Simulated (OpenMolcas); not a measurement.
**C9H18 (propylcyclohexane), step by step**

Wanted: the energy (HF/ANO-S-MB), then the energy (CASSCF(10,10)/ANO-S-VDZ), then the energy (CASPT2(10,10)/ANO-S-VDZ) of C9H18 (propylcyclohexane). 

The calculation is run with OpenMolcas 26.06.

### Step 1. The structure to begin with

C9H18: 27 atoms, total charge 0, spin state singlet. As SMILES, `CCCC1CCCCC1`. The shape is that of a GFN2-xTB optimisation. This is one conformer, not always the lowest.

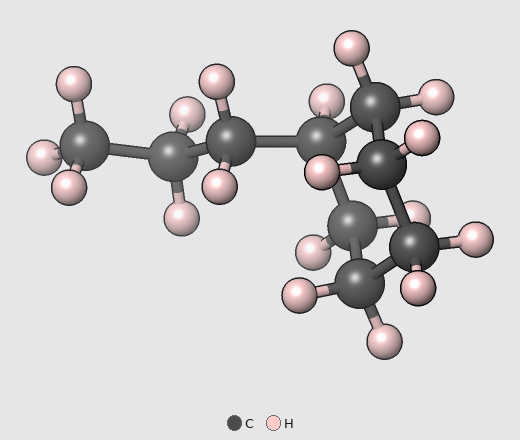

Viewed from a chosen angle; carbon dark grey, hydrogen pink.

### Step 2. The energy at HF/ANO-S-MB (run 1)

step1.inp reads:

```
* C9H18 Hartree-Fock

&GATEWAY
 Coord
 27
 bohr
 C     -3.33020766    -5.80847009    -0.11376151
 C     -1.29850641    -4.08590913    -1.20832868
 C     -1.70612033    -1.33741587    -0.42390336
 C      0.10238536     0.51185122    -1.72945845
 C     -0.74328598     3.26121376    -1.37658989
 C     -0.36681474     4.18430717     1.32942233
 C      2.39501999     3.91891404     2.10500372
 C      3.24838252     1.17875446     1.84458057
 C      2.85240930     0.24968951    -0.85678293
 H     -5.19153120    -5.24688128    -0.78291353
 H     -3.00419211    -7.75968790    -0.67115513
 H     -3.32850690    -5.71362473     1.94018181
 H      0.54975912    -4.73516234    -0.56330846
 H     -1.32643656    -4.22060881    -3.26882935
 H     -3.64034951    -0.80177300    -0.91566679
 H     -1.52933646    -1.19481714     1.62321805
 H      0.03890946     0.08979979    -3.75961012
 H      0.36364000     4.46083080    -2.64315993
 H     -2.72783856     3.45347449    -1.91208158
 H     -1.55484776     3.09268798     2.61366131
 H     -0.94900156     6.15999694     1.46877073
 H      3.56137785     5.11361779     0.88939960
 H      2.65034089     4.55781154     4.05093030
 H      2.18537378    -0.00187083     3.15924414
 H      5.24567185     1.01534985     2.33944315
 H      3.46141134    -1.71299894    -1.01844900
 H      4.04229426     1.37093961    -2.11985697
 Basis=ANO-S-MB
 Group=NoSym

&SEWARD

&SCF
 PrOrbitals=1 1
```

Launch:

```sh
export MOLCAS_MEM=1860
pymolcas step1.inp > step1.log
```

The log of the run:

```text
--- Start Module: gateway ---
[...]
--- Stop Module: gateway /rc=_RC_ALL_IS_WELL_ ---
--- Start Module: seward ---
[...]
      Basis functions           63
--- Stop Module: seward /rc=_RC_ALL_IS_WELL_ ---
[...]
--- Start Module: scf ---
[...]
       Convergence after   8 Iterations
[...]
::    Total SCF energy                               -350.5916617881
[...]
      Total spin, S                                     0.0000000000
[...]
      Total electronic charge=   72.000000
      Total            charge=   -0.000000
[...]
      Dipole Moment (debye):
      Origin of the operator (angstrom)=    0.0532    0.0956   -0.0198
                   X=  2.8526E-02               Y=  4.7920E-02               Z= -1.4711E-01           Total=  1.5733E-01
      Quadrupole Moment (debye*angstrom):
[...]
--- Stop Module: scf /rc=_RC_ALL_IS_WELL_ ---
[...]
```

Run time: 18 s. Hardware: 1 thread of Intel Xeon Platinum 8175M at 2.50GHz (Skylake/Cascade Lake), shared host; peak memory 0.4 GiB.

### Step 3. A single-point energy at CASSCF(10,10)/ANO-S-VDZ (RICD fitting) (run 2)

step2.inp reads:

```
&GATEWAY
  Coord
  27
  bohr
  C     -3.33020766    -5.80847009    -0.11376151
  C     -1.29850641    -4.08590913    -1.20832868
  C     -1.70612033    -1.33741587    -0.42390336
  C      0.10238536     0.51185122    -1.72945845
  C     -0.74328598     3.26121376    -1.37658989
  C     -0.36681474     4.18430717     1.32942233
  C      2.39501999     3.91891404     2.10500372
  C      3.24838252     1.17875446     1.84458057
  C      2.85240930     0.24968951    -0.85678293
  H     -5.19153120    -5.24688128    -0.78291353
  H     -3.00419211    -7.75968790    -0.67115513
  H     -3.32850690    -5.71362473     1.94018181
  H      0.54975912    -4.73516234    -0.56330846
  H     -1.32643656    -4.22060881    -3.26882935
  H     -3.64034951    -0.80177300    -0.91566679
  H     -1.52933646    -1.19481714     1.62321805
  H      0.03890946     0.08979979    -3.75961012
  H      0.36364000     4.46083080    -2.64315993
  H     -2.72783856     3.45347449    -1.91208158
  H     -1.55484776     3.09268798     2.61366131
  H     -0.94900156     6.15999694     1.46877073
  H      3.56137785     5.11361779     0.88939960
  H      2.65034089     4.55781154     4.05093030
  H      2.18537378    -0.00187083     3.15924414
  H      5.24567185     1.01534985     2.33944315
  H      3.46141134    -1.71299894    -1.01844900
  H      4.04229426     1.37093961    -2.11985697
  Basis = ANO-S-MB
  Group = NoSym

&SEWARD

&RASSCF
  FileOrb = $CurrDir/step1.ScfOrb
  Spin = 1
  Nactel = 10 0 0
  Inactive = 31
  Ras2 = 10
  OrbListing = Nothing
>>> COPY $Project.RunFile RUNFIL1
>>> COPY $Project.RasOrb INPORB

&GATEWAY
  Coord
  27
  bohr
  C     -3.33020766    -5.80847009    -0.11376151
  C     -1.29850641    -4.08590913    -1.20832868
  C     -1.70612033    -1.33741587    -0.42390336
  C      0.10238536     0.51185122    -1.72945845
  C     -0.74328598     3.26121376    -1.37658989
  C     -0.36681474     4.18430717     1.32942233
  C      2.39501999     3.91891404     2.10500372
  C      3.24838252     1.17875446     1.84458057
  C      2.85240930     0.24968951    -0.85678293
  H     -5.19153120    -5.24688128    -0.78291353
  H     -3.00419211    -7.75968790    -0.67115513
  H     -3.32850690    -5.71362473     1.94018181
  H      0.54975912    -4.73516234    -0.56330846
  H     -1.32643656    -4.22060881    -3.26882935
  H     -3.64034951    -0.80177300    -0.91566679
  H     -1.52933646    -1.19481714     1.62321805
  H      0.03890946     0.08979979    -3.75961012
  H      0.36364000     4.46083080    -2.64315993
  H     -2.72783856     3.45347449    -1.91208158
  H     -1.55484776     3.09268798     2.61366131
  H     -0.94900156     6.15999694     1.46877073
  H      3.56137785     5.11361779     0.88939960
  H      2.65034089     4.55781154     4.05093030
  H      2.18537378    -0.00187083     3.15924414
  H      5.24567185     1.01534985     2.33944315
  H      3.46141134    -1.71299894    -1.01844900
  H      4.04229426     1.37093961    -2.11985697
  Basis = ANO-S-VDZ
  Group = NoSym
  RICD

&SEWARD
>>> COPY $Project.RunFile RUNFIL2

&EXPBAS

&RASSCF
  FileOrb = $Project.ExpOrb
  Spin = 1
  Nactel = 10 0 0
  Inactive = 31
  Ras2 = 10
  OrbListing = Nothing
  OrbAppear = Compact
```

Launch:

```sh
export MOLCAS_MEM=1860
pymolcas step2.inp > step2.log
```

The log of the run:

```text
--- Start Module: gateway ---
[...]
--- Stop Module: gateway /rc=_RC_ALL_IS_WELL_ ---
[...]
      Basis functions           63
[...]
      Number of active orbitals                 10
[...]
      Spin quantum number                      0.0
[...]
      Active orbitals                           10
[...]
      Number of CSFs                         19404
[...]
      Number of root(s) required                 1
[...]
      Convergence after 19 iterations
[...]
      printout of CI-coefficients larger than  0.05 for root  1
      energy=    -350.668264
      conf/sym  1111111111     Coeff  Weight
             1  2222200000  -0.97665 0.95384
            41  2222000002   0.05184 0.00269
           216  2022200020   0.06710 0.00450
      Natural orbitals and occupation numbers for root  1
      sym 1:   1.982585   1.983426   1.976733   1.984641   1.978494   0.019989   0.017801   0.020628   0.016542   0.019161
      ************************************************************************************************************************
      *                                                    Final results                                                     *
[...]
::    RASSCF root number  1 Total energy:   -350.66826441
[...]
      Basis functions          117
[...]
--- Start Module: expbas ---
[...]
--- Stop Module: expbas /rc=_RC_ALL_IS_WELL_ ---
--- Start Module: rasscf ---
[...]
      Convergence after 11 iterations
[...]
      Natural orbitals and occupation numbers for root  1
      sym 1:   1.981331   1.982123   1.976368   1.983115   1.978048   0.020703   0.018820   0.021728   0.017777   0.019986
      ************************************************************************************************************************
      *                                                    Final results                                                     *
[...]
::    RASSCF root number  1 Total energy:   -351.27333875
[...]
      Total electronic charge=   72.000000
      Total            charge=   -0.000000
[...]
      Dipole Moment (debye):
      Origin of the operator (angstrom)=    0.0532    0.0956   -0.0198
                   X=  5.6630E-02               Y= -1.1593E-02               Z= -3.0280E-02           Total=  6.5255E-02
      Quadrupole Moment (debye*angstrom):
[...]
--- Stop Module: rasscf /rc=_RC_ALL_IS_WELL_ ---
[...]
```

Run time: 43 s. Hardware: 1 thread of Intel Xeon Platinum 8175M at 2.50GHz (Skylake/Cascade Lake), shared host; peak memory 0.4 GiB.

### Step 4. The energy at CASPT2(10,10)/ANO-S-VDZ (RICD fitting, ipea shift 0.25 Eh, pt2 variant SS) (run 3)

step3.inp reads:

```
&GATEWAY
 Coord
 27
 bohr
 C     -3.33020766    -5.80847009    -0.11376151
 C     -1.29850641    -4.08590913    -1.20832868
 C     -1.70612033    -1.33741587    -0.42390336
 C      0.10238536     0.51185122    -1.72945845
 C     -0.74328598     3.26121376    -1.37658989
 C     -0.36681474     4.18430717     1.32942233
 C      2.39501999     3.91891404     2.10500372
 C      3.24838252     1.17875446     1.84458057
 C      2.85240930     0.24968951    -0.85678293
 H     -5.19153120    -5.24688128    -0.78291353
 H     -3.00419211    -7.75968790    -0.67115513
 H     -3.32850690    -5.71362473     1.94018181
 H      0.54975912    -4.73516234    -0.56330846
 H     -1.32643656    -4.22060881    -3.26882935
 H     -3.64034951    -0.80177300    -0.91566679
 H     -1.52933646    -1.19481714     1.62321805
 H      0.03890946     0.08979979    -3.75961012
 H      0.36364000     4.46083080    -2.64315993
 H     -2.72783856     3.45347449    -1.91208158
 H     -1.55484776     3.09268798     2.61366131
 H     -0.94900156     6.15999694     1.46877073
 H      3.56137785     5.11361779     0.88939960
 H      2.65034089     4.55781154     4.05093030
 H      2.18537378    -0.00187083     3.15924414
 H      5.24567185     1.01534985     2.33944315
 H      3.46141134    -1.71299894    -1.01844900
 H      4.04229426     1.37093961    -2.11985697
 Basis = ANO-S-VDZ
 Group = NoSym
 RICD

&SEWARD

&RASSCF
 FileOrb = $CurrDir/step2.RasOrb
 Spin = 1
 Nactel = 10 0 0
 Inactive = 31
 Ras2 = 10
 OrbListing = Nothing
 OrbAppear = Compact

&CASPT2
 Imaginary = 0.2
```

Launch:

```sh
export MOLCAS_MEM=1860
pymolcas step3.inp > step3.log
```

The log of the run:

```text
--- Start Module: gateway ---
[...]
--- Stop Module: gateway /rc=_RC_ALL_IS_WELL_ ---
[...]
      Basis functions          117
[...]
--- Start Module: rasscf ---
[...]
      Number of active orbitals                 10
[...]
      Spin quantum number                      0.0
[...]
      Active orbitals                           10
[...]
      Number of CSFs                         19404
[...]
      Number of root(s) required                 1
[...]
      Convergence after  6 iterations
[...]
      printout of CI-coefficients larger than  0.05 for root  1
      energy=    -351.273339
      conf/sym  1111111111     Coeff  Weight
             1  2222200000  -0.97545 0.95151
           216  2022200020   0.07179 0.00515
      Natural orbitals and occupation numbers for root  1
      sym 1:   1.981331   1.982123   1.976368   1.983116   1.978048   0.020703   0.018820   0.021728   0.017777   0.019986
      ************************************************************************************************************************
      *                                                    Final results                                                     *
[...]
::    RASSCF root number  1 Total energy:   -351.27333875
[...]
      Total electronic charge=   72.000000
      Total            charge=   -0.000000
[...]
      Dipole Moment (debye):
      Origin of the operator (angstrom)=    0.0532    0.0956   -0.0198
                   X=  5.6605E-02               Y= -1.1615E-02               Z= -3.0277E-02           Total=  6.5236E-02
      Quadrupole Moment (debye*angstrom):
[...]
--- Stop Module: rasscf /rc=_RC_ALL_IS_WELL_ ---
[...]
--- Start Module: caspt2 ---
[...]
      E2 (Variational):          -0.6725245829
      Total energy:            -351.9458633338
[...]
      Reference weight:           0.79072
[...]
::    CASPT2 Root  1     Total energy:   -351.94586333
[...]
--- Stop Module: caspt2 /rc=_RC_ALL_IS_WELL_ ---
[...]
```

Wall time 38 s (1 thread of Intel Xeon Platinum 8175M at 2.50GHz (Skylake/Cascade Lake), shared host); peak memory 0.082 GiB.

### Step 5. What came out

| quantity | value |
| --- | --- |
| run 1, HF/ANO-S-MB: total energy | -350.59166 Eh |
| run 1, HF/ANO-S-MB: dipole moment | 0.16 D |
| run 1, HF/ANO-S-MB: HOMO energy | -13.82 eV |
| run 1, HF/ANO-S-MB: LUMO energy | 10.34 eV |
| run 1, HF/ANO-S-MB: HOMO–LUMO gap | 24.15 eV |
| run 2, CASSCF(10,10)/ANO-S-VDZ: total energy | -351.27334 Eh |
| run 2, CASSCF(10,10)/ANO-S-VDZ: dipole moment (CASSCF density) | 0.07 D |
| run 3, CASPT2(10,10)/ANO-S-VDZ: total energy | -351.94586 Eh |
| run 3, CASPT2(10,10)/ANO-S-VDZ: dipole moment (CASSCF density) | 0.07 D |

In words: Mulliken charges (run 2, CASSCF(10,10)/ANO-S-VDZ) run from -0.39 on C1 to +0.19 on H26; they depend strongly on the basis.
